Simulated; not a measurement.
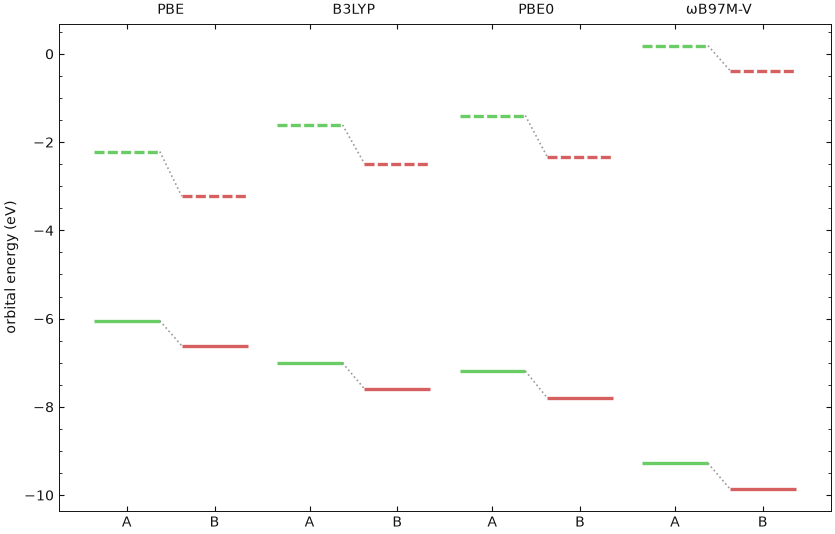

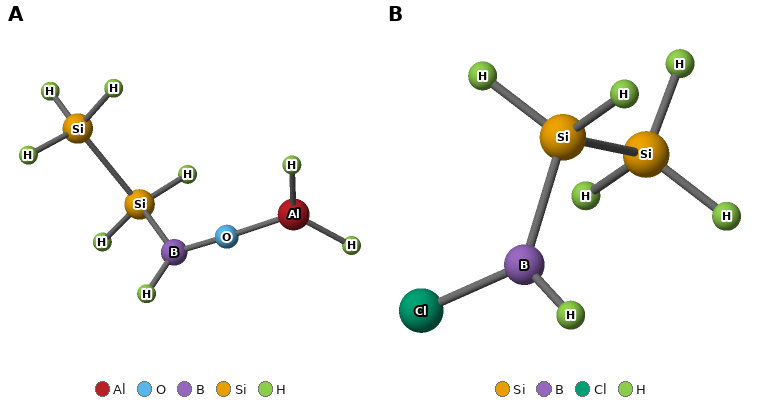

One change: A, AlBSi₂H₈O (SMILES [AlH2][O]B[SiH2][SiH3]), becomes B, BSi₂H₆Cl (SMILES [SiH3][SiH2]BCl). AlH₂O (bound through O) on B is replaced by Cl. HOMO (solid) and LUMO (dashed) computed in def2-TZVPP at PBE0-D4/def2-TZVP geometries, both minima by their frequencies, gas phase. Empty levels above zero depend strongly on the basis.

### What does the change do to HOMO and LUMO?

PBE: the HOMO falls by 0.57 eV, the LUMO falls by 1.01 eV, and the separation goes from 3.83 to 3.39 eV. B3LYP: the HOMO falls by 0.59 eV, the LUMO falls by 0.88 eV, and the separation goes from 5.39 to 5.10 eV. PBE0: the HOMO falls by 0.61 eV, the LUMO falls by 0.94 eV, and the separation goes from 5.79 to 5.46 eV. ωB97M-V: the HOMO falls by 0.58 eV, the LUMO falls by 0.56 eV, and the separation goes from 9.46 to 9.48 eV.

### Do the functionals agree on the effect?

They agree on the direction for both levels; the HOMO shift lies between −0.61 and −0.57 eV and the LUMO shift between −1.01 and −0.56 eV, while the separations themselves differ by up to 6.1 eV between functionals.

Caveats: one conformer of each flexible molecule.
